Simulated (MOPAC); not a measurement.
**C4H10O (diethyl ether) at RM1**

Aim: the vertical ionisation energy of C4H10O (diethyl ether) at RM1, from 2 runs. 

The calculation is run with MOPAC 23.2.5.

10 further runs of the same task are left out: 10 set aside as unsound or not needed.

## 1. The molecule

C4H10O has 15 atoms, charge 0, and is taken as a singlet. SMILES: `CCOCC`. The shape was relaxed beforehand at RM1. This is one conformer, not always the lowest.

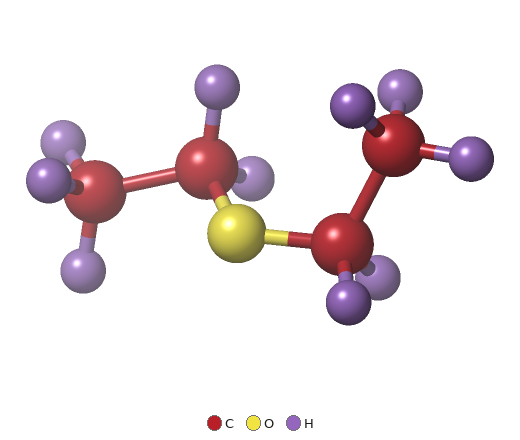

Viewed from a chosen angle; carbon red, oxygen yellow, hydrogen purple.

## 2. The harmonic vibrations at RM1

Contents of run.mop:

```
rm1 thermo force threads=1 aux(precision=6)
C4H10O

C     -0.181096 +1     1.504550 +1    -1.782143 +1
C      0.322283 +1     0.481745 +1    -0.768455 +1
O     -0.810939 +1     0.113213 +1    -0.017164 +1
C     -0.664456 +1    -1.068369 +1     0.721899 +1
C      0.403398 +1    -0.944431 +1     1.802445 +1
H     -0.644943 +1     2.374844 +1    -1.296241 +1
H      0.641627 +1     1.879794 +1    -2.406435 +1
H     -0.937364 +1     1.080115 +1    -2.457469 +1
H      1.104886 +1     0.922792 +1    -0.109966 +1
H      0.803129 +1    -0.384305 +1    -1.279190 +1
H     -1.676551 +1    -1.210435 +1     1.158930 +1
H     -0.474766 +1    -1.951911 +1     0.069583 +1
H      0.317212 +1    -0.003360 +1     2.364007 +1
H      1.424074 +1    -0.984542 +1     1.396997 +1
H      0.324883 +1    -1.762336 +1     2.532617 +1
```

Launch:

```sh
mopac run.mop
```

run.out:

```text
MOPAC v23.2.5
RM1 CALCULATION RESULTS
[...]
           Empirical Formula: C4 H10 O  =    15 atoms
      MOLECULAR POINT GROUP   :   C1
[...]
 DIPOLE           X         Y         Z       TOTAL
 POINT-CHG.     0.571    -0.667     0.250     0.913
 HYBRID         0.297    -0.325     0.049     0.444
 SUM            0.868    -0.992     0.300     1.352
          GRADIENT NORM =   0.12998
[...]
          ZERO POINT ENERGY      83.338 KCAL/MOL
[...]
 FREQUENCY            53.13         C  1 -- C  2         +22.9% (999.0%)      0.0%
[...]
 FREQUENCY           120.31         C  5 -- H 13         +16.6% (413.7%)      1.8%
[...]
 FREQUENCY          3033.56         C  5 -- H 13         +64.9% ( 82.7%)     99.1%
[...]
 FREQUENCY          3034.42         C  1 -- H  7         +68.1% ( 84.7%)     99.2%
[...]
 FREQUENCY          3086.72         C  1 -- H  8         +36.2% ( 58.6%)     96.2%
[...]
 FREQUENCY          3088.35         C  5 -- H 15         +34.6% ( 57.2%)     96.0%
[...]
   TEMP. (K)   PARTITION FUNCTION   H.O.F.    ENTHALPY  HEAT CAPACITY ENTROPY
                                   KCAL/MOL   CAL/MOLE    CAL/K/MOL  CAL/K/MOL
 298.00  VIB.     0.4346D+02                  2472.4058    16.7658    15.7921
         ROT.     0.9491D+05                   888.2803     2.9808    25.7556
         INT.     0.4125D+07                  3360.6861    19.7466    41.5477
         TRA.     0.6169D+27                  1480.4672     4.9680    38.8232
         TOT.                      -57.194    4841.1533    24.7146    80.3708
 200.00  VIB.     0.1093D+02                  1136.3627    10.8532    10.4335
         ROT.     0.5219D+05                   596.1613     2.9808    24.5669
[...]
           FORCE CONSTANT IN CARTESIAN COORDINATES (Millidynes/A)
    ATOM   CHEMICAL       X               Y               Z
   NUMBER   SYMBOL  FORCE CONSTANT  FORCE CONSTANT  FORCE CONSTANT
      1       C        7.839440        8.053018        7.752614
      2       C        8.336509        9.915758        7.630329
      3       O        9.164806        8.619467        1.608945
      4       C        9.744669        8.424473        7.872692
      5       C        8.012819        7.805821        7.778190
      6       H        1.377384        1.644376        3.447783
      7       H        1.295562        4.566874        0.560702
      8       H        1.369408        1.464493        3.630393
      9       H        1.319963        1.571901        3.301786
     10       H        1.292300        1.764253        3.152354
[...]
 * JOB ENDED NORMALLY *
[...]
```

Run time: 0.38 s. Hardware: 1 thread of Arm Neoverse N1, shared host.

## 3. The doublet cation: a single-point energy at RM1

Contents of run.mop:

```
RM1 1SCF DISP CHARGE=1 AUX(PRECISION=9) THREADS=1


C     -0.181096 1     1.504550 1    -1.782143 1
C      0.322283 1     0.481745 1    -0.768455 1
O     -0.810939 1     0.113213 1    -0.017164 1
C     -0.664456 1    -1.068369 1     0.721899 1
C      0.403398 1    -0.944431 1     1.802445 1
H     -0.644943 1     2.374844 1    -1.296241 1
H      0.641627 1     1.879794 1    -2.406435 1
H     -0.937364 1     1.080115 1    -2.457469 1
H      1.104886 1     0.922792 1    -0.109966 1
H      0.803129 1    -0.384305 1    -1.279190 1
H     -1.676551 1    -1.210435 1     1.158930 1
H     -0.474766 1    -1.951911 1     0.069583 1
H      0.317212 1    -0.003360 1     2.364007 1
H      1.424074 1    -0.984542 1     1.396997 1
H      0.324883 1    -1.762336 1     2.532617 1
```

Launch:

```sh
mopac run.mop
```

run.out, shortened:

```text
MOPAC v23.2.5
RM1 CALCULATION RESULTS
[...]
           Empirical Formula: C4 H10 O  =    15 atoms
      MOLECULAR POINT GROUP   :   C1
[...]
     SCF FIELD WAS ACHIEVED
[...]
                              SUM =        163.91730 KCAL/MOL = FINAL HEAT OF FORMATION
          TOTAL ENERGY            =       -950.82663 EV
          ELECTRONIC ENERGY       =      -3626.22539 EV
          CORE-CORE REPULSION     =       2675.39876 EV
          COSMO AREA              =        126.96 SQUARE ANGSTROMS
          COSMO VOLUME            =        112.50 CUBIC ANGSTROMS
          IONIZATION POTENTIAL    =         16.959291 EV
          ALPHA SOMO LUMO (EV)    =        -17.086 -4.413
          BETA  SOMO LUMO (EV)    =        -16.959 -8.788
          NO. OF ALPHA ELECTRONS  =         16
          NO. OF BETA  ELECTRONS  =         15
          MOLECULAR WEIGHT        =         74.1224         POINT GROUP:  C1
[...]
                             CARTESIAN COORDINATES
   1    C       -0.181096000     1.504550000    -1.782143000
[...]
              NET ATOMIC CHARGES AND DIPOLE CONTRIBUTIONS
  ATOM NO.   TYPE          CHARGE      No. of ELECS.   s-Pop       p-Pop
    1          C          -0.225446        4.2254     1.16312     3.06232
    2          C          -0.077910        4.0779     1.21055     2.86736
    3          O           0.155871        5.8441     1.87567     3.96846
    4          C          -0.089093        4.0891     1.20786     2.88123
    5          C          -0.218363        4.2184     1.16531     3.05306
    6          H           0.120631        0.8794     0.87937
    7          H           0.132779        0.8672     0.86722
    8          H           0.119494        0.8805     0.88051
    9          H           0.202669        0.7973     0.79733
   10          H           0.173871        0.8261     0.82613
   11          H           0.165135        0.8349     0.83487
   12          H           0.176002        0.8240     0.82400
[...]
 DIPOLE           X         Y         Z       TOTAL
 POINT-CHG.     0.817    -0.919    -0.063     1.231
 HYBRID         0.146    -0.225     0.021     0.269
 SUM            0.963    -1.145    -0.041     1.496
[...]
                    (S**2)  =    0.756740
[...]
 * JOB ENDED NORMALLY *
[...]
```

Run time: 0.06 s. Hardware: 1 thread of Arm Neoverse N1, shared host.

## 4. Outcome

Level: RM1.

| quantity | value |
| --- | --- |
| run 2, RM1: heat of formation | -57.2 kcal/mol |
| run 2, RM1: lowest harmonic wavenumber | 53 cm⁻¹ |
| run 2, RM1: highest harmonic wavenumber | 3088 cm⁻¹ |
| run 2, RM1: zero-point energy | 348.7 kJ/mol |
| doublet cation: total energy | -34.94223 Eh |
| doublet cation: HOMO energy (over α and β) | -16.96 eV |
| doublet cation: LUMO energy (over α and β) | -8.79 eV |
| doublet cation: heat of formation | 163.9 kcal/mol |
| doublet cation: ⟨S²⟩ | 0.757 |
| vertical ionisation energy (to the doublet cation) | 9.588 eV |

Removing an electron at fixed nuclei costs 9.59 eV (221 kcal/mol). All 39 modes (run 2, RM1) are real, so the shape is a minimum at this level.
